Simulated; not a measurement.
**Two runs on SiNH$_{2}$Cl$_{2}$**

System: SiNH$_{2}$Cl$_{2}$, multiplicity 2, SMILES N[Si](Cl)Cl.
Method of run 1: UKS PBE-D4/def2-SVP.

Text and figures count atoms from 1; the logs count them from 0 in places.

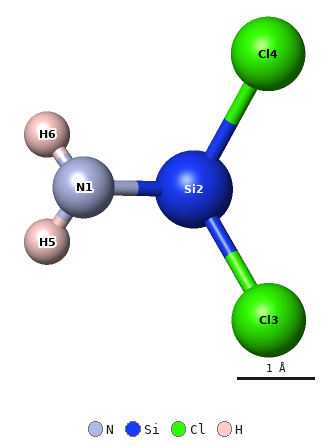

**Figure 1.** The input geometry (ball-and-stick view, seen on its broad side; atoms are numbered from 1 in the order of the input). Bond lengths as drawn: Cl–Si 2.10 Å, H–N 0.89 Å and N–Si 1.60 Å.

**Input file, run 1**
```yaml
crystal:
  periodic: [false, false, false]
  atoms:
    - { symbol: "N", position_ang: [-0.014497, 0.903386, -0.174709] }
    - { symbol: Si, position_ang: [-0.535933, -0.47499, 0.44971] }
    - { symbol: Cl, position_ang: [1.022205, -1.184319, 1.660962] }
    - { symbol: Cl, position_ang: [-0.886909, -1.74691, -1.180312] }
    - { symbol: H, position_ang: [0.122783, 1.500121, 0.465283] }
    - { symbol: H, position_ang: [-0.64277, 1.269787, -0.68027] }
magnetization:
  spin_polarized: true
  initial_magnetization: 1
basis:
  gaussian: { orbitals: def2-SVP }
hamiltonian:
  xc: pbe
  dispersion: d4
output:
  forces: true
```

Command:
```bash
dft run input.yaml --threads 1 --pin off --max-ram 2560MiB --backend cpu --events-out ev --progress --plain --runs-dir out
```

Hardware: 1 thread of Arm Neoverse N1, 98 GiB of memory available, shared host.

**Output (run 1)**
```
Engine: dft, aarch64-unknown-linux-gnu
Functional definition: PBE
  parameter kappa = 0.804
  parameter beta = 0.06672455060314922
  exchange = pbe_x(kappa = kappa, mu = beta*pi^2/3)
  correlation = pbe_c(beta = beta)
874 factors; their error is unknown
mean field evaluation 1: about -34409.5828 eV, gradient 4.8e1 eV
mean field evaluation 2: about -34367.6407 eV, gradient 9.1e1 eV
mean field evaluation 4: about -34418.3862 eV, gradient 5.5e0 eV
mean field evaluation 8: about -34418.5442 eV, gradient 1.1e-1 eV
mean field evaluation 16: about -34418.4787 eV, gradient 1.0e-4 eV
mean field -34418.47866078 eV, -1264.8557611010 hartree, gradient 4.8e-5 eV, S^2 0.751468; 0 other end points of the search recorded, 0 dependent functions left out
the calculation of the forces begins
reference -34418.47868896 eV, -1264.8557621363 hartree; 29, 28 occupied and 49, 50 virtual orbitals, 874 factors
Total energy: -34418.66257974 eV, -1264.8625199982 hartree
Atom 0 at    -0.014497     0.903386    -0.174709 Å, force     5.570920    -5.264310    -2.662552 eV/Å
Atom 1 at    -0.535933    -0.474990     0.449710 Å, force    -1.311634    -5.037727     1.885473 eV/Å
Atom 2 at     1.022205    -1.184319     1.660962 Å, force    -0.046209    -0.071959     0.056902 eV/Å
Atom 3 at    -0.886909    -1.746910    -1.180312 Å, force    -0.056644    -0.075949     0.041027 eV/Å
Atom 4 at     0.122783     1.500121     0.465283 Å, force     2.320645     6.548244     6.922482 eV/Å
Atom 5 at    -0.642770     1.269787    -0.680270 Å, force    -6.477078     3.901701    -6.243332 eV/Å
Dipole moment:    -0.213532     0.619204     0.019805 e Å
```

The input of run 2 differs as follows (lines with − go, lines with + come):
```diff
-    - { symbol: Si, position_ang: [-0.535933, -0.47499, 0.44971] }
-    - { symbol: Cl, position_ang: [1.022205, -1.184319, 1.660962] }
-    - { symbol: Cl, position_ang: [-0.886909, -1.74691, -1.180312] }
-    - { symbol: H, position_ang: [0.122783, 1.500121, 0.465283] }
-    - { symbol: H, position_ang: [-0.64277, 1.269787, -0.68027] }
+    - { symbol: Si, position_ang: [-0.65488, -0.531632, 0.540525] }
+    - { symbol: Cl, position_ang: [0.855882, -1.275639, 1.790375] }
+    - { symbol: Cl, position_ang: [-1.052906, -1.837718, -1.051219] }
+    - { symbol: H, position_ang: [0.084965, 1.578053, 0.572648] }
+    - { symbol: H, position_ang: [-0.768458, 1.32128, -0.704392] }
```

How does run 2 compare with run 1?

With the same method and basis, run 2 lies 34.8 kcal/mol lower. The largest force goes from 9.807 to 1.177 eV/Å.

**Output (run 2)**
```
Engine: dft, aarch64-unknown-linux-gnu
Functional definition: PBE
  parameter kappa = 0.804
  parameter beta = 0.06672455060314922
  exchange = pbe_x(kappa = kappa, mu = beta*pi^2/3)
  correlation = pbe_c(beta = beta)
874 factors; their error is unknown
mean field evaluation 1: about -34412.4370 eV, gradient 4.3e1 eV
mean field evaluation 2: about -34364.5315 eV, gradient 9.2e1 eV
mean field evaluation 4: about -34419.8987 eV, gradient 5.5e0 eV
mean field evaluation 8: about -34420.0605 eV, gradient 1.2e-1 eV
mean field evaluation 16: about -34419.9938 eV, gradient 1.1e-4 eV
mean field -34419.99378265 eV, -1264.9114408027 hartree, gradient 4.5e-5 eV, S^2 0.751630; 0 other end points of the search recorded, 0 dependent functions left out
the calculation of the forces begins
reference -34419.99381159 eV, -1264.9114418662 hartree; 29, 28 occupied and 49, 50 virtual orbitals, 874 factors
Total energy: -34420.17308285 eV, -1264.9180299634 hartree
Atom 0 at    -0.014497     0.903386    -0.174709 Å, force     0.051457     0.146132    -0.063783 eV/Å
Atom 1 at    -0.654880    -0.531632     0.540525 Å, force    -0.134022    -1.106080     0.311423 eV/Å
Atom 2 at     0.855882    -1.275639     1.790375 Å, force    -0.071279    -0.021325    -0.049618 eV/Å
Atom 3 at    -1.052906    -1.837718    -1.051219 Å, force     0.020230     0.004253     0.086433 eV/Å
Atom 4 at     0.084965     1.578053     0.572648 Å, force     0.647014     0.662577     0.726172 eV/Å
Atom 5 at    -0.768458     1.321280    -0.704392 Å, force    -0.513400     0.314443    -1.010627 eV/Å
Dipole moment:    -0.232622     0.564446     0.043459 e Å
```

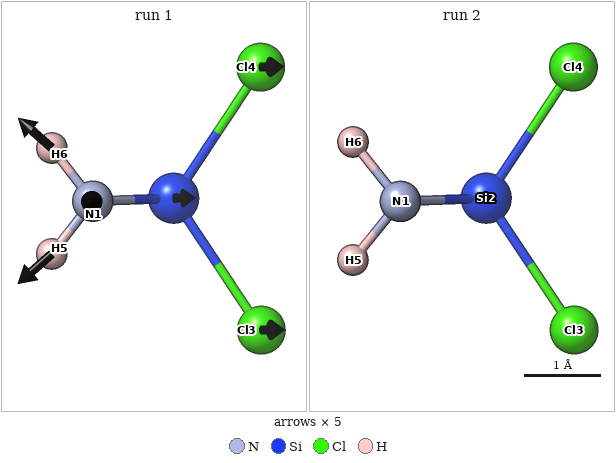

**Figure 2.** The two input geometries at one scale (ball-and-stick view, seen at a tilt). The black arrows on the first give the shifts of the atoms after the best rigid fit, magnified 5 times. The largest moves after the best rigid fit, 0.12 Å, are those of H5 and H6. By element the largest moves are H 0.12 Å, N 0.09 Å, Cl 0.07 Å, Si 0.06 Å. Among the contacts that change: N1–H5 0.886 → 1.012 Å, N1–Si2 1.601 → 1.727 Å.

**The two runs side by side**

| quantity | run 1 | run 2 |
| --- | --- | --- |
| outcome | converged | converged |
| total energy (hartree) | −1264.862520 | −1264.918030 |
| ⟨S²⟩ | 0.751 | 0.752 |
| largest force (eV/Å) | 9.807 | 1.177 |
| basis functions | 78 | 78 |
| wall time (shared host) | 5.7 s | 5.5 s |
